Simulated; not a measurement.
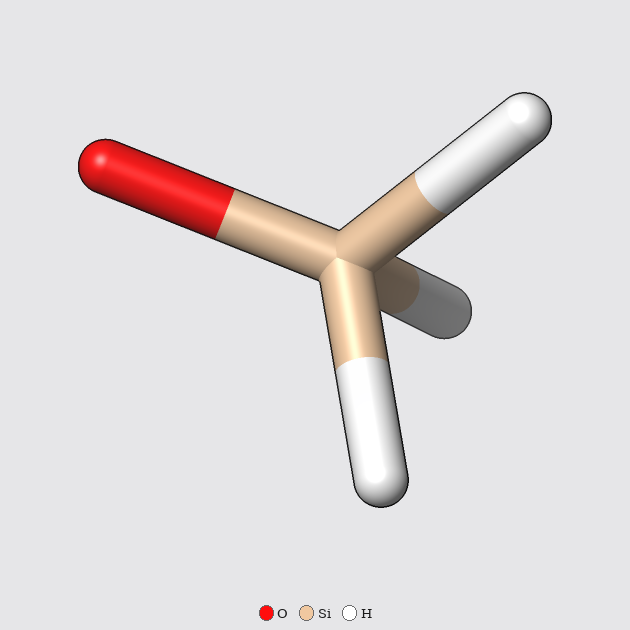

The species has charge −1 and is a spin singlet. The geometry was computed by an optimisation with PBE0-D4/def2-TZVPD. No frequency run is at hand to confirm it as a minimum. Properties computed with RKS PBE0-D4/def2-TZVPPD.

Computed properties:

The species is H3OSi(-) (`[O-][SiH3]`).
- HOMO energy (Kohn–Sham orbital): −1.29 eV

Run time: the PBE0-D4/def2-TZVPPD run behind this (5 atoms in its input) took 0.6 s (wall time) on 2 threads of Intel Xeon 6975P-C. The host was shared, so the time is rough. The program was a development build.
